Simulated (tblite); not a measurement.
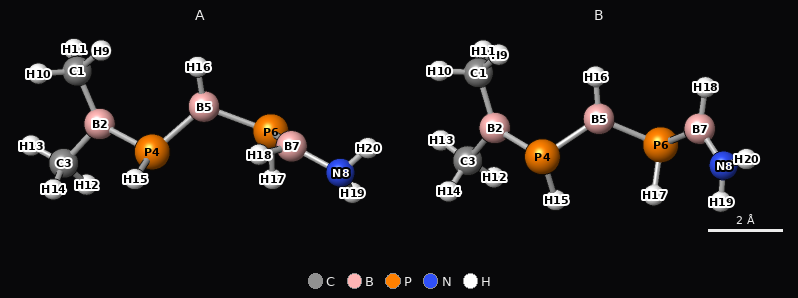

Two geometries of C2H12B3NP2, drawn at one scale. One is the start of a relaxation, the other its converged end. The picture is a ball-and-stick view, seen at a tilt.

All numbers below come from GFN2-xTB geometry optimisation, gas phase (tblite 0.8.0). 

> Which geometry has the lower energy?

Structure B is the relaxed one. The largest move after the best rigid fit is that of H18, 2.44 Å. By element the largest moves are H 2.44 Å, B 0.75 Å, P 0.51 Å, N 0.49 Å, C 0.38 Å. Among the contacts that change: B7–N8 1.533 → 1.382 Å, B5–P6 1.937 → 1.847 Å, B2–P4 1.923 → 1.852 Å, P6–H17 1.458 → 1.387 Å. Bond angles that change, for instance: B7–N8–H19 110.3° → 123.4°, B7–N8–H20 112.0° → 123.9°, B2–P4–H15 113.2° → 105.5°. Among other motions, groups turn about B5–P6 by about 25°. Over 184 geometry steps the energy falls by 300.4 kJ/mol.

Cost: the GFN2-xTB geometry optimisation behind this (20 atoms in its input) took 1.4 s on one thread of Intel Xeon 6975P-C, with a peak memory of 0.18 GiB. The host was shared, so the time is rough.
